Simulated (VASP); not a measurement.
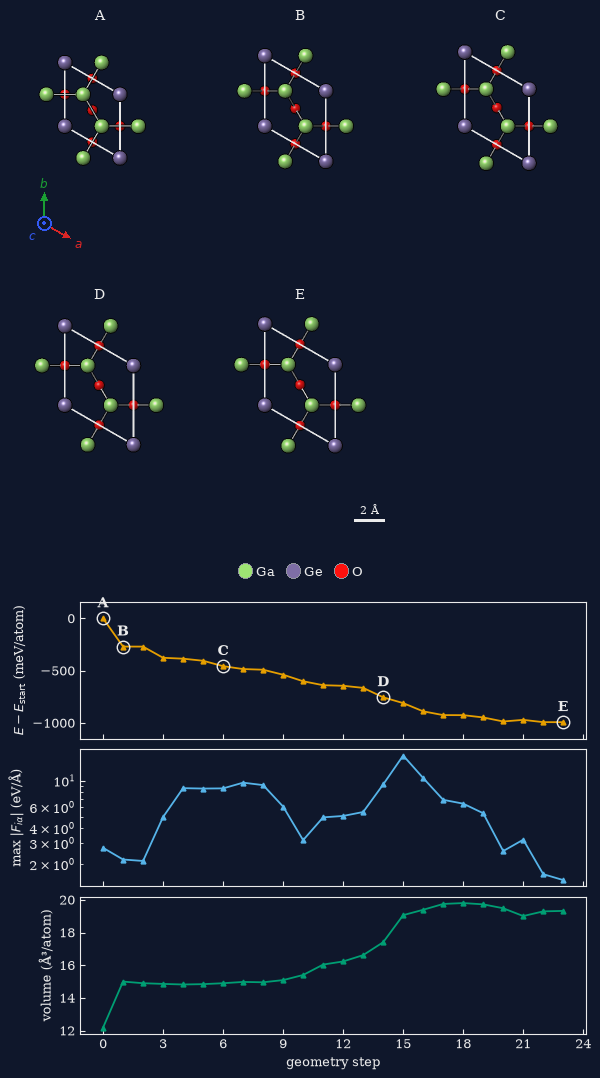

Frames of a relaxation of solid Ga2GeO5 (a generated structure, set up in P6mm), marked on the history of the run. Style: ball-and-stick. Shown: the cell of the calculation, along the c axis.

The run lets cell and atoms move.

Computed with Kohn-Sham DFT of a periodic cell, PBE, VASP PAW PBE potentials, recommended (VASP 6.6.1).

Input file:
```
ALGO = Fast
EDIFF = 1E-4
EDIFFG = -0.08
ENCUT = 520
GGA = PE
IBRION = 2
ISIF = 3
ISMEAR = 0
LASPH = T
LCHARG = F
LREAL = F
LWAVE = F
NELM = 60
NSW = 24
PREC = Normal
SIGMA = 0.15
```

Command:
```bash
cat potpaw_PBE.64/Ga_d/POTCAR potpaw_PBE.64/Ge_d/POTCAR potpaw_PBE.64/O/POTCAR > POTCAR
mpirun -np 1 vasp_std > vasp.out
```

### What happens along the run?

The relaxation stopped without meeting its thresholds, so the last structure isn't shown to be converged. The largest move relative to the cell is that of an O atom, 0.83 Å along +c. By element the largest moves are O 0.83 Å, Ga 0.65 Å, Ge 0.30 Å. The drawn cell changes as follows: a = b 4.348 → 5.547 Å (+27.6 %), c 5.952 → 5.800 Å (−2.6 %); the volume changes by +58.6 %. Near-neighbour distances that change, for instance: O–O 1.518 → 2.501 Å, Ga–Ga 2.511 → 3.203 Å, Ge–O 2.264 → 1.680 Å, Ge–O 2.170 → 1.619 Å. Among the angles between lasting bonds that change: Ga–O–Ga 78.6° → 131.1°, O–Ga–O 66.5° → 104.1°. The space group stays P6mm (No. 183). After 23 geometry steps the energy has fallen by 993 meV per atom. The largest force component goes from 2.8 to 1.5 eV/Å. Pressure: 19.89 GPa at the start and −3.00 GPa at the end. The volume changes by over a tenth within one run on a fixed set of plane waves, so the end point should be relaxed again from the new cell. From step 0 to 1: an O atom moves most (0.13 Å), volume +23.1 %, energy −270 meV per atom. From step 1 to 6: the Ge atom moves most (0.23 Å), volume −0.7 %, energy −187 meV per atom. From step 6 to 14: an O atom moves most (0.49 Å), volume +16.8 %, energy −298 meV per atom. From step 14 to 23: an O atom moves most (0.32 Å), volume +11.0 %, energy −238 meV per atom.

```tsv
step	E − E(0), meV/atom	largest force component, eV/Å	pressure, GPa	volume, Å³/atom
0	0.00	2.7528	19.89	12.183
1	-269.57	2.1968	-4.41	14.998
2	-269.84	2.1362	-4.01	14.898
3	-376.77	4.9775	1.78	14.856
4	-385.40	8.6800	5.51	14.820
5	-405.25	8.6160	6.01	14.842
6	-456.94	8.6436	8.14	14.898
7	-484.58	9.6484	14.81	14.977
8	-490.91	9.2078	12.12	14.956
9	-538.76	6.0878	9.94	15.089
10	-601.27	3.1913	6.43	15.401
11	-639.07	4.9476	2.11	16.039
12	-644.50	5.0824	1.44	16.230
13	-664.50	5.4844	0.53	16.616
14	-754.70	9.3190	-0.86	17.406
15	-810.17	16.2724	0.07	19.061
16	-888.97	10.5507	-1.20	19.390
17	-924.99	6.9356	-1.42	19.746
18	-925.48	6.4417	-1.75	19.801
19	-947.32	5.3562	-1.92	19.721
20	-985.94	2.5855	-3.02	19.483
21	-970.45	3.2190	-2.58	19.006
22	-992.30	1.6567	-2.83	19.293
23	-992.56	1.4783	-3.00	19.321
```

Limits of the set-up: layers or molecules are held without a dispersion correction, so their spacing is unreliable.

The PBE cell relaxation behind this (8 atoms in its input) lasted 6.4 min of wall time on one MPI rank of Intel Xeon Platinum 8259CL (Skylake/Cascade Lake). The host was shared, so the time is rough.
